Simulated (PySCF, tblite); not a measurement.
# C7H12AlBrClF, a complex of two parts: infrared bands, NMR shifts, interaction energy, core binding energies and electronic excitations, part 2 of 4

tblite 0.8.0 and PySCF 2.14.0. Atoms count from 0, parts from 1. The steps go on from the part before.

## Step 4: NMR shieldings: PBE0/pcSseg-1

Job settings and geometry (Å):

```
{"job": {"kind": "nmr", "xc": "PBE0", "basis": "pcSseg-1"}, "charge": 0, "multiplicity": 1, "parts": [{"atoms": "0-18", "charge": 0, "multiplicity": 1}, {"atoms": "19-22", "charge": 0, "multiplicity": 1}]}
C     -1.788181     0.229818    -0.493396
C     -0.970186     1.308823     0.204688
C      0.116595     0.559942     0.959690
C      1.562631     1.003886     0.692932
C      1.707958    -0.125486    -0.338583
C      0.363611    -0.717680     0.129415
C     -0.764538    -0.839046    -0.897955
H     -2.507059    -0.184933     0.215220
H     -2.340911     0.620402    -1.348180
H     -1.571160     1.966687     0.830581
H     -0.477461     1.956763    -0.571864
H     -0.154277     0.430756     2.007954
H      1.680774     2.020215     0.315555
H      2.208916     0.874355     1.558119
H      2.574368    -0.768989    -0.208844
H      1.683083     0.224711    -1.369112
H      0.484436    -1.624213     0.719575
H     -0.387687    -0.644723    -1.901959
H     -1.209686    -1.832251    -0.897407
F     -2.034244     3.588856    -1.721926
Al    -0.440419     3.288535    -2.033881
Cl     0.992506     4.565412    -1.390356
Br    -0.052174     1.831507    -3.701343
```

With the program's defaults for keys left out, this is: GIAO PBE0/pcSseg-1 NMR shielding, non-relativistic, gas phase.

Standard output:

```text
coarse grid: 91224 points
cycle   1  E = -3649.3346142670  dE =  9.388e-02  |g| = 9.888e-01  |ddm| = 4.462e+00
cycle   2  E = -3649.2268099230  dE =  1.078e-01  |g| = 1.175e+00  |ddm| = 1.504e+00
cycle   3  E = -3649.4453004631  dE = -2.185e-01  |g| = 2.476e-01  |ddm| = 1.010e+00
cycle   4  E = -3649.4532065818  dE = -7.906e-03  |g| = 5.915e-02  |ddm| = 1.703e-01
cycle   5  E = -3649.4538506807  dE = -6.441e-04  |g| = 1.553e-02  |ddm| = 6.267e-02
cycle   6  E = -3649.4539018922  dE = -5.121e-05  |g| = 3.586e-03  |ddm| = 1.736e-02
cycle   7  E = -3649.4539043681  dE = -2.476e-06  |g| = 1.083e-03  |ddm| = 4.349e-03
final grid: 191240 points
cycle   8  E = -3649.4540391151  dE = -1.614e-07  |g| = 1.320e-03  |ddm| = 5.478e-03
cycle   9  E = -3649.4540388440  dE =  2.711e-07  |g| = 1.714e-03  |ddm| = 2.952e-03
cycle  10  E = -3649.4540395274  dE = -6.834e-07  |g| = 1.052e-04  |ddm| = 1.677e-03
cycle  11  E = -3649.4540395300  dE = -2.583e-09  |g| = 1.364e-05  |ddm| = 1.119e-04
cycle  12  E = -3649.4540395300  dE = -3.183e-11  |g| = 5.997e-06  |ddm| = 1.868e-05
converged SCF energy = -3649.4540395300

GIAO shielding tensors (ppm)
atom      isotropic    diamagn.    paramagn.     s11        s22        s33       span
  0 C      152.035     251.163     -99.128    120.106    165.769    170.229     50.123
  1 C      118.002     253.194    -135.192     83.673    128.908    141.426     57.753
  2 C      144.483     251.899    -107.416    120.385    154.514    158.549     38.164
  3 C      160.709     252.906     -92.196    138.943    165.966    177.220     38.277
  4 C      158.724     251.255     -92.531    138.062    155.587    182.524     44.462
  5 C      147.399     249.961    -102.562    117.686    160.630    163.880     46.194
  6 C      149.845     248.073     -98.228    125.606    150.203    173.726     48.120
  7 H       30.002      31.845      -1.843     24.596     27.409     38.000     13.404
  8 H       29.263      31.574      -2.311     25.153     28.327     34.310      9.157
  9 H       28.170      32.365      -4.195     24.843     27.243     32.426      7.584
 10 H       32.349      40.437      -8.088     27.443     29.505     40.097     12.654
 11 H       29.107      33.867      -4.760     24.243     27.484     35.594     11.351
 12 H       30.042      33.219      -3.177     24.296     29.683     36.146     11.850
 13 H       29.333      31.784      -2.450     25.732     26.620     35.648      9.916
 14 H       29.343      31.439      -2.095     25.901     26.252     35.876      9.975
 15 H       29.826      33.249      -3.423     25.668     30.174     33.637      7.969
 16 H       28.999      33.646      -4.647     24.209     27.799     34.989     10.780
 17 H       29.720      32.849      -3.129     25.521     28.589     35.050      9.530
 18 H       29.699      31.542      -1.843     24.676     27.107     37.313     12.637
 19 F      316.520     464.062    -147.542    263.750    284.670    401.141    137.391
 20 Al     446.110     793.717    -347.608    376.530    444.680    517.120    140.590
 21 Cl     939.928    1147.896    -207.968    860.281    894.574   1064.930    204.649
 22 Br    2708.149    3125.762    -417.612   2557.036   2588.460   2978.952    421.916

== part 1 alone, relaxed ==
coarse grid: 15048 points
cycle   1  E = -273.4800700836  dE =  9.122e-01  |g| = 4.125e-01  |ddm| = 3.837e+00
cycle   2  E = -273.4617275227  dE =  1.834e-02  |g| = 5.090e-01  |ddm| = 8.781e-01
cycle   3  E = -273.5284726081  dE = -6.675e-02  |g| = 4.554e-02  |ddm| = 5.276e-01
cycle   4  E = -273.5288432157  dE = -3.706e-04  |g| = 1.700e-02  |ddm| = 5.933e-02
cycle   5  E = -273.5289031277  dE = -5.991e-05  |g| = 5.896e-03  |ddm| = 1.887e-02
cycle   6  E = -273.5289111959  dE = -8.068e-06  |g| = 7.004e-04  |ddm| = 6.025e-03
final grid: 142920 points
cycle   7  E = -273.5744098993  dE = -5.831e-05  |g| = 9.683e-03  |ddm| = 3.984e-02
cycle   8  E = -273.5743949179  dE =  1.498e-05  |g| = 1.253e-02  |ddm| = 2.056e-02
cycle   9  E = -273.5744345209  dE = -3.960e-05  |g| = 6.737e-04  |ddm| = 1.199e-02
cycle  10  E = -273.5744346107  dE = -8.979e-08  |g| = 2.365e-04  |ddm| = 8.377e-04
cycle  11  E = -273.5744346233  dE = -1.258e-08  |g| = 5.400e-05  |ddm| = 2.347e-04
cycle  12  E = -273.5744346239  dE = -6.683e-10  |g| = 9.951e-06  |ddm| = 7.745e-05
converged SCF energy = -273.5744346239

GIAO shielding tensors (ppm)
atom      isotropic    diamagn.    paramagn.     s11        s22        s33       span
  0 C      153.066     247.908     -94.842    121.516    164.742    172.940     51.423
  1 C      146.051     246.028     -99.977    118.952    150.980    168.222     49.270
  2 C      148.134     248.567    -100.432    121.678    157.248    165.477     43.799
  3 C      160.177     248.636     -88.458    137.196    162.401    180.935     43.739
  4 C      159.300     248.606     -89.306    135.575    160.842    181.482     45.907
  5 C      148.403     248.659    -100.256    121.143    158.267    165.799     44.656
  6 C      145.897     245.941    -100.043    119.184    149.887    168.621     49.437
  7 H       30.416      30.587      -0.171     25.733     28.011     37.505     11.771
  8 H       29.860      29.394       0.465     25.077     27.026     37.476     12.400
  9 H       29.523      29.967      -0.443     25.081     27.301     36.188     11.107
 10 H       30.396      30.624      -0.228     26.373     28.956     35.860      9.486
 11 H       29.232      32.351      -3.119     24.700     28.299     34.698      9.999
 12 H       30.211      30.118       0.093     26.781     27.813     36.039      9.258
 13 H       29.354      29.909      -0.555     26.101     26.749     35.211      9.110
 14 H       29.326      29.864      -0.538     26.045     26.710     35.223      9.178
 15 H       30.200      30.192       0.007     26.884     27.904     35.811      8.926
 16 H       29.212      32.348      -3.137     24.732     28.310     34.593      9.861
 17 H       30.396      30.555      -0.159     26.337     28.951     35.901      9.564
 18 H       29.531      29.954      -0.423     25.062     27.330     36.203     11.141

== part 2 alone, relaxed ==
coarse grid: 25304 points
cycle   1  E = -3375.7909012933  dE = -9.073e-01  |g| = 9.181e-01  |ddm| = 2.148e+00
cycle   2  E = -3375.6858644082  dE =  1.050e-01  |g| = 1.113e+00  |ddm| = 1.113e+00
cycle   3  E = -3375.8650888558  dE = -1.792e-01  |g| = 2.452e-01  |ddm| = 7.648e-01
cycle   4  E = -3375.8730764103  dE = -7.988e-03  |g| = 4.338e-02  |ddm| = 1.342e-01
cycle   5  E = -3375.8733796639  dE = -3.033e-04  |g| = 1.127e-02  |ddm| = 4.740e-02
cycle   6  E = -3375.8734099017  dE = -3.024e-05  |g| = 2.058e-03  |ddm| = 1.269e-02
cycle   7  E = -3375.8734105483  dE = -6.465e-07  |g| = 6.447e-04  |ddm| = 2.325e-03
final grid: 48320 points
cycle   8  E = -3375.8733038934  dE = -2.382e-08  |g| = 8.175e-04  |ddm| = 1.533e-03
cycle   9  E = -3375.8733038518  dE =  4.159e-08  |g| = 1.010e-03  |ddm| = 1.530e-03
cycle  10  E = -3375.8733039905  dE = -1.386e-07  |g| = 8.351e-05  |ddm| = 7.671e-04
cycle  11  E = -3375.8733039915  dE = -1.069e-09  |g| = 1.203e-05  |ddm| = 5.969e-05
cycle  12  E = -3375.8733039916  dE = -2.547e-11  |g| = 1.926e-06  |ddm| = 1.162e-05
converged SCF energy = -3375.8733039916

GIAO shielding tensors (ppm)
atom      isotropic    diamagn.    paramagn.     s11        s22        s33       span
  0 F      307.950     468.426    -160.476    237.231    282.455    404.165    166.934
  1 Al     433.398     793.797    -360.400    366.322    420.542    513.330    147.007
  2 Cl     959.220    1148.378    -189.158    872.865    910.313   1094.483    221.618
  3 Br    2727.039    3124.278    -397.239   2568.235   2598.006   3014.877    446.642
```

Wall time 89 s (1 thread of AMD EPYC 9R45, shared host); peak memory 1.4 GiB.

The references, computed at this level on geometries of the same kind, shield at (ppm): 1H TMS 31.72, 13C TMS 186.9, 19F CFCl3 170.9, 27Al AlH4- 490.0, 35Cl HCl 950, 79Br HBr 2622. Their shielding less the atom's gives the shift. The references are single molecules in the gas phase, so shifts against H2O, NH3, PH3, H3PO4 or CFCl3 are not on the usual liquid scales and can be off by tens of ppm. Shifts against hydride references such as AlH4− lie on their own scale.

```
atoms                         environment  σ (ppm)  δ (ppm)
   C1           carbon bonded to 2 C, 2 H    118.0     68.9
   C2             carbon bonded to 3 C, H    144.5     42.4
   C5             carbon bonded to 3 C, H    147.4     39.5
   C6           carbon bonded to 2 C, 2 H    149.8     37.1
   C0           carbon bonded to 2 C, 2 H    152.0     34.9
   C4           carbon bonded to 2 C, 2 H    158.7     28.2
   C3           carbon bonded to 2 C, 2 H    160.7     26.2
   H9  hydrogen on a carbon bonded to 2 C    28.17     3.55
  H16  hydrogen on a carbon bonded to 3 C    29.00     2.72
  H11  hydrogen on a carbon bonded to 3 C    29.11     2.61
   H8  hydrogen on a carbon bonded to 2 C    29.26     2.45
  H13  hydrogen on a carbon bonded to 2 C    29.33     2.38
  H14  hydrogen on a carbon bonded to 2 C    29.34     2.37
  H18  hydrogen on a carbon bonded to 2 C    29.70     2.02
  H17  hydrogen on a carbon bonded to 2 C    29.72     2.00
  H15  hydrogen on a carbon bonded to 2 C    29.83     1.89
   H7  hydrogen on a carbon bonded to 2 C    30.00     1.71
  H12  hydrogen on a carbon bonded to 2 C    30.04     1.68
  H10  hydrogen on a carbon bonded to 2 C    32.35    -0.63
  F19               fluorine bonded to Al    316.5   -145.6
 Al20       aluminium bonded to Br, Cl, F    446.1     43.9
 Cl21               chlorine bonded to Al      940       10
 Br22                bromine bonded to Al     2708      -86
```

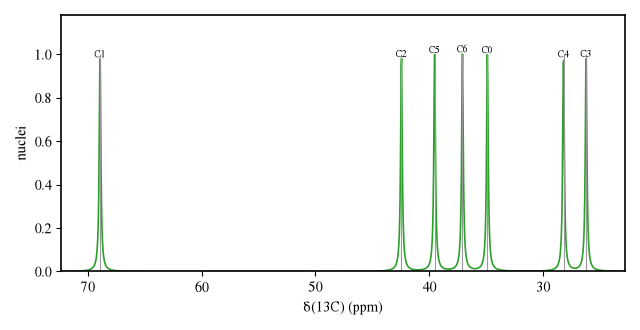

13C lines at the computed shifts, without couplings. Lines are broadened to a width of 0.17 ppm (Lorentzian).

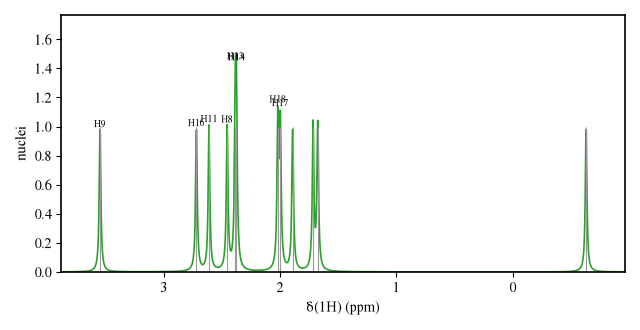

1H lines at the computed shifts, without couplings. Lines are broadened to a width of 0.02 ppm (Lorentzian).

Charges from the same density, by scheme (e):

```
atoms  Mulliken    IAO  Hirshfeld  ESP fit
   C0     -0.24  -0.26      -0.06    -0.08
   C1     -0.17  -0.17      -0.03    -0.17
   C2     -0.26  -0.12      -0.02     0.15
   C3     -0.16  -0.27      -0.07    -0.26
   C4     -0.14  -0.27      -0.07    -0.08
   C5     -0.29  -0.12      -0.02    -0.01
   C6     -0.13  -0.27      -0.07    -0.28
  F19     -0.49  -0.57      -0.29    -0.36
 Al20      1.15   1.08       0.51     0.73
 Cl21     -0.32  -0.32      -0.16    -0.23
 Br22     -0.38  -0.28      -0.13    -0.21
```

Mulliken charges:

C0 -0.24; C1 -0.17; C2 -0.26; C3 -0.16; C4 -0.14; C5 -0.29; C6 -0.13; H7 0.13; H8 0.14; H9 0.16; H10 0.01; H11 0.12; H12 0.13; H13 0.12; H14 0.12; H15 0.12; H16 0.11; H17 0.13; H18 0.12; F19 -0.49; Al20 1.15; Cl21 -0.32; Br22 -0.38

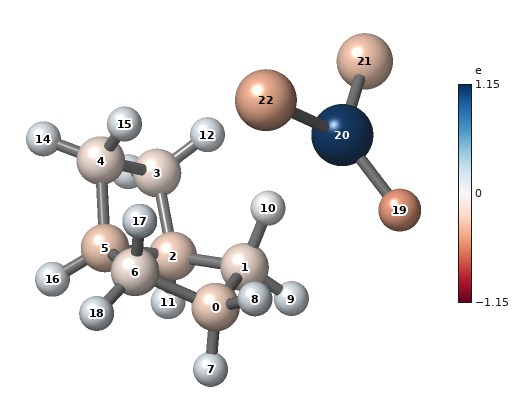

Mulliken charges, as colours on the atoms.

Mayer bond orders: C0–C1 1.06, C1–C2 0.98, C2–C3 1.03, C3–C4 1.06, C4–C5 1.00, C5–C6 0.99, C6–C0 1.03, C5–C2 0.99, F19–Al20 0.88, Al20–Cl21 1.03, Al20–Br22 0.91.

Ring of atoms C0, C1, C2, C5, C6: NICS(0) -4.4, NICS(1) -3.4, NICS(1)zz -5.9 ppm (means of both faces).

Ring of atoms C2, C3, C4, C5: NICS(0) -0.4, NICS(1) -0.7, NICS(1)zz 2.0 ppm (means of both faces).

Against the parts alone, each relaxed by itself:

```
atom  σ alone (ppm)  σ in the cluster  shift on binding (ppm)
  C1         146.05            118.00                  +28.05
Cl21         959.22            939.93                  +19.29
Br22        2727.04           2708.15                  +18.89
Al20         433.40            446.11                  -12.71
 F19         307.95            316.52                   -8.57
 H10          30.40             32.35                   -1.95
  H9          29.52             28.17                   +1.35
 H17          30.40             29.72                   +0.68
  H8          29.86             29.26                   +0.60
```

## Step 5: Counterpoise and decomposition: PBE0-D3(BJ)/def2-SVP

Settings changed since step 4:

```diff
@@ -1,2 +1,2 @@
-{"job": {"kind": "nmr", "xc": "PBE0", "basis": "pcSseg-1"}, "charge": 0, "multiplicity": 1, "parts": [{"atoms": "0-18", "charge": 0, "multiplicity": 1}, {"atoms": "19-22", "charge": 0, "multiplicity": 1}]}
+{"job": {"kind": "inter", "xc": "PBE0", "basis": "def2-SVP", "disp": "d3bj", "pairs": false}, "charge": 0, "multiplicity": 1, "parts": [{"atoms": "0-18", "charge": 0, "multiplicity": 1}, {"atoms": "19-22", "charge": 0, "multiplicity": 1}]}
 C     -1.788181     0.229818    -0.493396
```

Method: PBE0-D3(BJ)/def2-SVP interaction energy, counterpoise and uncorrected, gas phase.

Standard output:

```text
part 1, own basis, geometry of the cluster
coarse grid: 15048 points
cycle   1  E = -273.3323359092  dE =  8.583e-01  |g| = 3.816e-01  |ddm| = 4.504e+00
cycle   2  E = -273.3196791804  dE =  1.266e-02  |g| = 4.611e-01  |ddm| = 1.131e+00
cycle   3  E = -273.3756807571  dE = -5.600e-02  |g| = 3.956e-02  |ddm| = 6.609e-01
cycle   4  E = -273.3759696791  dE = -2.889e-04  |g| = 1.635e-02  |ddm| = 8.150e-02
cycle   5  E = -273.3760282727  dE = -5.859e-05  |g| = 5.167e-03  |ddm| = 2.508e-02
cycle   6  E = -273.3760346887  dE = -6.416e-06  |g| = 6.254e-04  |ddm| = 8.248e-03
final grid: 142920 points
cycle   7  E = -273.4197358280  dE = -4.343e-05  |g| = 8.989e-03  |ddm| = 5.322e-02
cycle   8  E = -273.4197240193  dE =  1.181e-05  |g| = 1.139e-02  |ddm| = 2.470e-02
cycle   9  E = -273.4197575005  dE = -3.348e-05  |g| = 5.769e-04  |ddm| = 1.520e-02
cycle  10  E = -273.4197575705  dE = -6.996e-08  |g| = 1.980e-04  |ddm| = 1.026e-03
cycle  11  E = -273.4197575797  dE = -9.248e-09  |g| = 3.905e-05  |ddm| = 2.633e-04
cycle  12  E = -273.4197575801  dE = -3.644e-10  |g| = 7.573e-06  |ddm| = 9.859e-05
converged SCF energy = -273.4197575801

part 2, own basis, geometry of the cluster
coarse grid: 25304 points
cycle   1  E = -3375.4842466504  dE = -7.998e-01  |g| = 6.425e-01  |ddm| = 2.231e+00
cycle   2  E = -3375.3588138573  dE =  1.254e-01  |g| = 1.084e+00  |ddm| = 1.391e+00
cycle   3  E = -3375.5660147226  dE = -2.072e-01  |g| = 7.599e-02  |ddm| = 8.432e-01
cycle   4  E = -3375.5673031705  dE = -1.288e-03  |g| = 3.152e-02  |ddm| = 1.287e-01
cycle   5  E = -3375.5675557066  dE = -2.525e-04  |g| = 4.711e-03  |ddm| = 3.706e-02
cycle   6  E = -3375.5675593816  dE = -3.675e-06  |g| = 9.724e-04  |ddm| = 4.696e-03
final grid: 48320 points
cycle   7  E = -3375.5676001432  dE =  1.793e-08  |g| = 1.209e-03  |ddm| = 2.713e-03
cycle   8  E = -3375.5675999954  dE =  1.479e-07  |g| = 1.538e-03  |ddm| = 2.954e-03
cycle   9  E = -3375.5676004971  dE = -5.018e-07  |g| = 1.384e-04  |ddm| = 1.510e-03
cycle  10  E = -3375.5676005014  dE = -4.277e-09  |g| = 2.238e-05  |ddm| = 1.425e-04
cycle  11  E = -3375.5676005015  dE = -6.730e-11  |g| = 2.506e-06  |ddm| = 1.687e-05
converged SCF energy = -3375.5676005015

part 1, own basis, relaxed alone
coarse grid: 15048 points
cycle   1  E = -273.3318132908  dE =  8.568e-01  |g| = 3.832e-01  |ddm| = 4.573e+00
cycle   2  E = -273.3196822286  dE =  1.213e-02  |g| = 4.602e-01  |ddm| = 1.146e+00
cycle   3  E = -273.3754375257  dE = -5.576e-02  |g| = 3.979e-02  |ddm| = 6.616e-01
cycle   4  E = -273.3757307128  dE = -2.932e-04  |g| = 1.633e-02  |ddm| = 7.874e-02
cycle   5  E = -273.3757890680  dE = -5.836e-05  |g| = 5.205e-03  |ddm| = 2.461e-02
cycle   6  E = -273.3757955833  dE = -6.515e-06  |g| = 6.327e-04  |ddm| = 8.622e-03
final grid: 142920 points
cycle   7  E = -273.4202045145  dE = -5.060e-05  |g| = 9.229e-03  |ddm| = 5.618e-02
cycle   8  E = -273.4201922254  dE =  1.229e-05  |g| = 1.166e-02  |ddm| = 2.532e-02
cycle   9  E = -273.4202273827  dE = -3.516e-05  |g| = 6.146e-04  |ddm| = 1.532e-02
cycle  10  E = -273.4202274634  dE = -8.068e-08  |g| = 2.005e-04  |ddm| = 1.133e-03
cycle  11  E = -273.4202274728  dE = -9.335e-09  |g| = 4.669e-05  |ddm| = 2.669e-04
cycle  12  E = -273.4202274733  dE = -5.263e-10  |g| = 9.273e-06  |ddm| = 1.170e-04
converged SCF energy = -273.4202274733

part 2, own basis, relaxed alone
coarse grid: 25304 points
cycle   1  E = -3375.4880576857  dE = -7.856e-01  |g| = 6.399e-01  |ddm| = 2.234e+00
cycle   2  E = -3375.3679198040  dE =  1.201e-01  |g| = 1.069e+00  |ddm| = 1.369e+00
cycle   3  E = -3375.5682013258  dE = -2.003e-01  |g| = 7.316e-02  |ddm| = 8.306e-01
cycle   4  E = -3375.5693900824  dE = -1.189e-03  |g| = 3.030e-02  |ddm| = 1.240e-01
cycle   5  E = -3375.5696230071  dE = -2.329e-04  |g| = 4.546e-03  |ddm| = 3.564e-02
cycle   6  E = -3375.5696264424  dE = -3.435e-06  |g| = 9.290e-04  |ddm| = 4.545e-03
final grid: 48320 points
cycle   7  E = -3375.5695357977  dE =  2.060e-08  |g| = 1.134e-03  |ddm| = 2.531e-03
cycle   8  E = -3375.5695356779  dE =  1.198e-07  |g| = 1.422e-03  |ddm| = 2.754e-03
cycle   9  E = -3375.5695361105  dE = -4.326e-07  |g| = 1.297e-04  |ddm| = 1.408e-03
cycle  10  E = -3375.5695361141  dE = -3.673e-09  |g| = 2.141e-05  |ddm| = 1.317e-04
cycle  11  E = -3375.5695361142  dE = -6.185e-11  |g| = 1.877e-06  |ddm| = 1.603e-05
converged SCF energy = -3375.5695361142

cluster
final grid: 191240 points
cycle   1  E = -3648.9947684837  dE = -2.472e-02  |g| = 9.811e-02  |ddm| = 1.171e+00
cycle   2  E = -3648.9945495366  dE =  2.189e-04  |g| = 1.081e-01  |ddm| = 3.752e-01
cycle   3  E = -3648.9976795786  dE = -3.130e-03  |g| = 1.301e-02  |ddm| = 1.781e-01
cycle   4  E = -3648.9977126847  dE = -3.311e-05  |g| = 4.933e-03  |ddm| = 2.360e-02
cycle   5  E = -3648.9977175621  dE = -4.877e-06  |g| = 1.542e-03  |ddm| = 8.830e-03
cycle   6  E = -3648.9977180430  dE = -4.810e-07  |g| = 4.338e-04  |ddm| = 2.233e-03
cycle   7  E = -3648.9977180849  dE = -4.184e-08  |g| = 8.710e-05  |ddm| = 6.676e-04
cycle   8  E = -3648.9977180866  dE = -1.769e-09  |g| = 3.058e-05  |ddm| = 1.560e-04
cycle   9  E = -3648.9977180869  dE = -2.319e-10  |g| = 5.158e-06  |ddm| = 4.838e-05
converged SCF energy = -3648.9977180869

part 1 in the basis of the cluster
final grid: 191240 points
cycle   1  E = -273.4203962718  dE = -6.055e-04  |g| = 1.937e-03  |ddm| = 2.968e-01
cycle   2  E = -273.4203990089  dE = -2.737e-06  |g| = 5.025e-04  |ddm| = 1.492e-02
cycle   3  E = -273.4203990319  dE = -2.301e-08  |g| = 4.844e-04  |ddm| = 1.441e-03
cycle   4  E = -273.4203990913  dE = -5.939e-08  |g| = 5.438e-05  |ddm| = 6.663e-04
cycle   5  E = -273.4203990919  dE = -6.679e-10  |g| = 1.369e-05  |ddm| = 1.103e-04
converged SCF energy = -273.4203990919

part 2 in the basis of the cluster
final grid: 191240 points
cycle   1  E = -3375.5729830546  dE = -5.378e-03  |g| = 1.231e-02  |ddm| = 7.716e-01
cycle   2  E = -3375.5729947738  dE = -1.172e-05  |g| = 1.410e-02  |ddm| = 3.977e-02
cycle   3  E = -3375.5730283953  dE = -3.362e-05  |g| = 2.333e-03  |ddm| = 1.363e-02
cycle   4  E = -3375.5730292470  dE = -8.516e-07  |g| = 8.868e-04  |ddm| = 3.245e-03
cycle   5  E = -3375.5730294160  dE = -1.691e-07  |g| = 1.371e-04  |ddm| = 1.154e-03
cycle   6  E = -3375.5730294208  dE = -4.766e-09  |g| = 3.331e-05  |ddm| = 2.153e-04
cycle   7  E = -3375.5730294212  dE = -3.756e-10  |g| = 5.207e-06  |ddm| = 5.182e-05
converged SCF energy = -3375.5730294212

Interaction energy (kcal/mol)
  counterpoise       -7.332
  uncorrected       -11.117
  dispersion part    -4.640
  deformation         1.483
  binding            -5.848

Decomposition of the uncorrected value (kcal/mol)
  electrostatic      -4.064
  Pauli              14.947
  orbital           -17.360
  dispersion         -4.640

Charge of each part in the cluster: 0.072 -0.072
```

Run time: 61 s. Hardware: 1 thread of AMD EPYC 9R45, shared host; peak memory 0.97 GiB.

Contacts at this geometry (a selection, picked against the atoms' radii; other short pairs can be missing):

```
     atoms  distance (Å)  kind (by distance and angle)  angle (°)
H10···Al20          1.98  inside the van der Waals sum          –
```

The decomposition goes in steps from the parts' own densities: electrostatics between them unchanged, then the rise on making their orbitals orthogonal (called Pauli here; it holds the exchange-correlation between the parts too, so it can be small or negative at long range), then orbital relaxation, then the dispersion term. Charges of the parts share the cluster's density out in proportion to the parts' own densities.

The SCF energies in the log hold no dispersion term; the tabulated energies do.

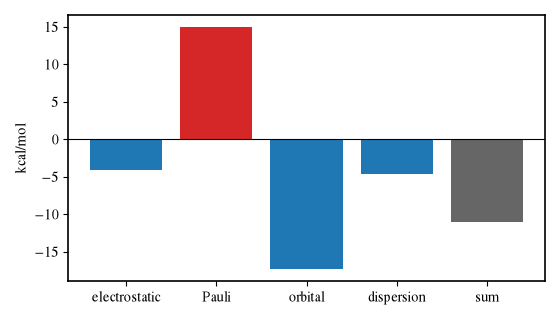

The terms of the uncorrected interaction energy.

The parts:

```
part                 SMILES  deformation (kcal/mol)  HOMO alone (eV)  charge in the cluster (e)
   1  C1C[C@@H]2CC[C@@H]2C1                    0.28            -8.03                      0.072
   2      [F][Al]([Cl])[Br]                    1.21            -8.91                     -0.072
```

(Part 2 of 4 ends here.)
